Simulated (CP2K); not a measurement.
# Core excitations of isothiazole at the N K edge

Isothiazole (C₃H₃NS) as a free molecule: its N 1s excitations, computed by linear-response time-dependent DFT in CP2K (PBE with 45 % exact exchange, aug-cc-pVDZ basis) at a relaxed geometry; the core level is corrected by the GW2X method. Each line is drawn as a Gaussian of 0.4 eV full width. The dashed line marks the ionisation threshold.

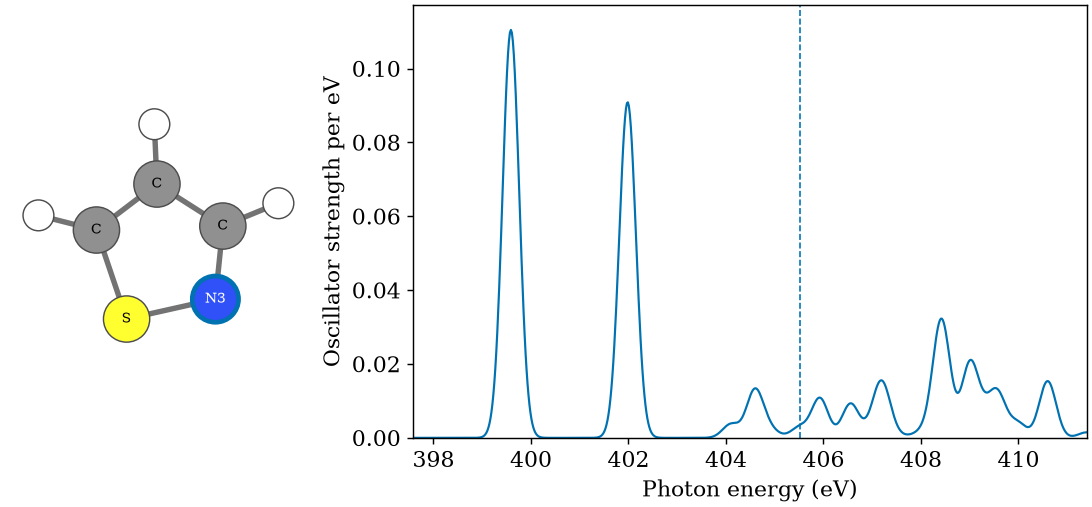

The first maximum lies at 399.6 eV, 5.9 eV below the threshold at 405.5 eV. Vibrations are left out, and the scale can be off by about 1 eV. Lines above the threshold stand for a continuum and depend on the basis set.

Cost of the run (CP2K, core-level spectrum, PBEh(45%), all-electron, C3H3NS, 8 atoms, basis aug-cc-pVDZ): 15 s of wall time on 2 threads of Arm Neoverse V2, shared host.
